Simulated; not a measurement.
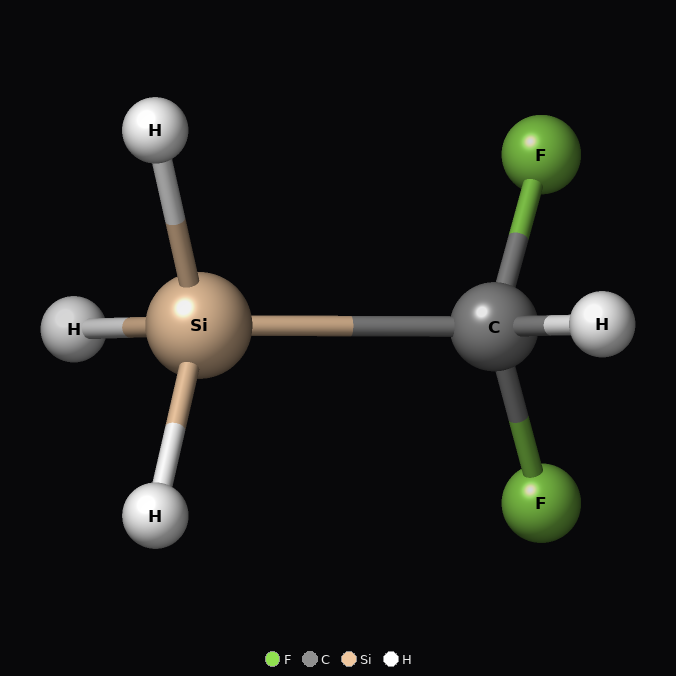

The computed structure is the end point of a PBE0-D4/def2-TZVP optimisation. No frequency run is at hand to confirm it as a minimum. Level of theory: RKS r2SCAN-D4/def2-TZVPP.

Q: What is the dispersion correction?

A: −2.8 kJ/mol.

The r2SCAN-D4/def2-TZVPP run behind this (8 atoms in its input) took 3.6 s of wall time on 2 threads of Arm Neoverse V2. The host was shared, and the program was a development build.
